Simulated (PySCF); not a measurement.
# Run report: B2H4O, geometry relaxation

The run: geometry relaxation of B2H4O (boranyloxyborane). Method and program: PBE0-D3(BJ)/ma-def2-SVP geometry optimisation, gas phase (PySCF 2.14.0).

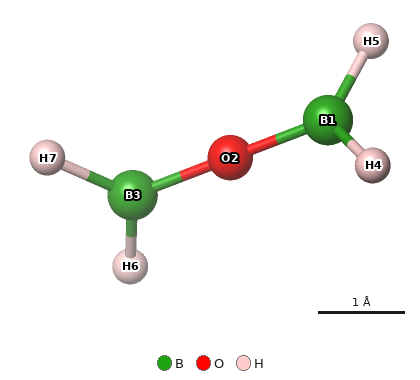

Fig. 1: The starting structure (ball-and-stick view, seen at a tilt; atoms are numbered from 1 in the order of the input).

### Key numbers

| quantity | value |
| --- | --- |
| outcome | converged |
| total energy | −127.125252 hartree |
| dipole moment | 0.00 D |
| point group | D2d |
| hardware | 1 CPU thread, shared host |
| wall time | 2.7 s |
| peak memory | 0.31 GiB |

### Input file
```
{"job": {"xc": "PBE0", "basis": "ma-def2-SVP", "d3": "d3bj", "grid": 1, "kind": "geom"}, "charge": 0, "multiplicity": 1}
B      1.199406    -0.203880    -0.323649
O      0.001083     0.001494     0.120877
B     -1.197445     0.206750     0.565077
H      1.391326    -1.074123    -1.097477
H      2.083905     0.481584     0.051530
H     -1.911415     0.949633    -0.010523
H     -1.560193    -0.351650     1.539601
```

The first line tells a small driver script what to run in PySCF; the rest is the geometry in Å.

Launch command:
```bash
OMP_NUM_THREADS=1 python <driver script> task.json out
```

### Log
```
step   0  E = -127.12062323  max force = 0.026314
step   1  E = -127.12525076  max force = 0.000667
step   2  E = -127.12525216  max force = 0.000047
optimisation converged
```

### Trajectory as extended XYZ (Å, eV, eV/Å), 3 frames, from step=0 to step=2
```
7
Properties=species:S:1:pos:R:3:forces:R:3 step=0 energy=-3459.12835
B     1.1994   -0.2039   -0.3236    1.3531  -0.2334  -0.4993
O     0.0011    0.0015    0.1209   -0.0037   0.0002   0.0014
B    -1.1974    0.2067    0.5651   -1.3507   0.2313   0.5010
H     1.3913   -1.0741   -1.0975    0.0576  -0.5877  -0.5076
H     2.0839    0.4816    0.0515    0.5369   0.4867   0.2858
H    -1.9114    0.9496   -0.0105   -0.4188   0.5010  -0.4256
H    -1.5602   -0.3517    1.5396   -0.1745  -0.3982   0.6444
7
Properties=species:S:1:pos:R:3:forces:R:3 step=1 energy=-3459.25427
B     1.2370   -0.2092   -0.3375   -0.0342   0.0060   0.0125
O     0.0018    0.0028    0.1206   -0.0005  -0.0002   0.0000
B    -1.2336    0.2147    0.5784    0.0343  -0.0054  -0.0129
H     1.4123   -1.1060   -1.1302   -0.0004   0.0048   0.0045
H     2.1296    0.5044    0.0592   -0.0041  -0.0045  -0.0024
H    -1.9494    0.9800   -0.0261    0.0035  -0.0042   0.0038
H    -1.5859   -0.3673    1.5786    0.0013   0.0034  -0.0055
7
Properties=species:S:1:pos:R:3:forces:R:3 step=2 energy=-3459.25431
B     1.2362   -0.2094   -0.3371   -0.0024   0.0000   0.0011
O     0.0017    0.0028    0.1205   -0.0001   0.0001  -0.0003
B    -1.2328    0.2149    0.5780    0.0024  -0.0001  -0.0008
H     1.4117   -1.1061   -1.1297   -0.0004   0.0008   0.0008
H     2.1291    0.5036    0.0594   -0.0008  -0.0007  -0.0003
H    -1.9486    0.9802   -0.0261    0.0009  -0.0006   0.0005
H    -1.5855   -0.3668    1.5781    0.0003   0.0006  -0.0010
```

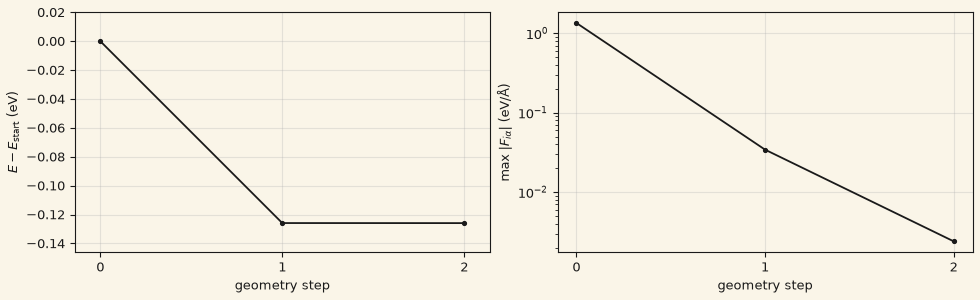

Fig. 2: Progress of the relaxation, step by step (steps are counted from 0).

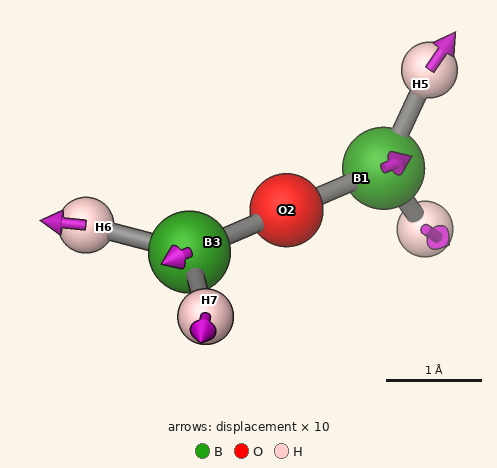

Fig. 3: The starting structure with the displacements as pink arrows, magnified 10 times (ball-and-stick view, seen at a tilt). The two geometries are laid on each other by the best rigid fit. The largest moves after the best rigid fit, 0.050 Å, are those of H4, H5, H6 and H7. Largest moves by element: H 0.050 Å, B 0.039 Å. O stays in place. Among the contacts that change: B1–O2 1.295 → 1.334 Å, B1–H4 1.180 → 1.210 Å. Among the angles that change: H4–B1–H5 121.0° → 123.0°. After 2 geometry steps the energy has fallen by 0.126 eV. The largest force component goes from 1.4 to 0.0024 eV/Å. (Atoms are counted from 1 in the order of the input.)

Hardware used: one thread of Arm Neoverse V2. The machine was shared with other jobs.
